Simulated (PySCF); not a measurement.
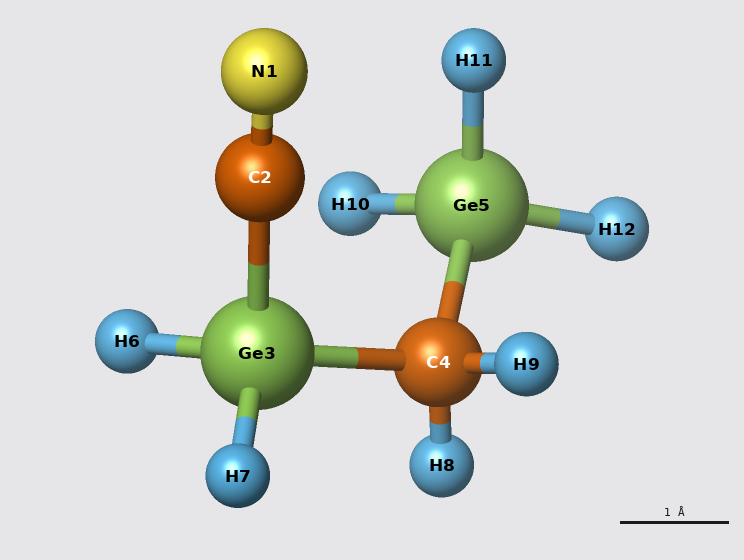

The atoms are numbered. Computed geometry: PBE0-D3(BJ)/def2-SVP optimisation. No frequency run is at hand to confirm it as a minimum.

What is the geometry at C2?

Answer. C2 has 2 neighbours (N1 at 1.16, Ge3 at 1.93 Å); the arrangement is linear.

How are the neighbours of atom 4 arranged?

Answer. C4 has 4 neighbours (Ge3 at 1.94, Ge5 at 1.96, H8 at 1.10, H9 at 1.10 Å); the arrangement is tetrahedral.

How are the neighbours of atom 3 arranged?

Answer. Ge3 has 4 neighbours (C2 at 1.93, C4 at 1.94, H6 at 1.53, H7 at 1.54 Å); the arrangement is tetrahedral.

Describe the coordination of atom 5.

Answer. Ge5 has 4 neighbours (C4 at 1.96, H10 at 1.54, H11 at 1.54, H12 at 1.54 Å); the arrangement is tetrahedral.

What is the dihedral angle C2–Ge3–C4–Ge5?

Answer. 62° in size, that is gauche.

Timing: the PBE0-D3(BJ)/def2-SVP geometry optimisation behind this (12 atoms in its input) took 29 s of wall time on one thread (processor not recorded).
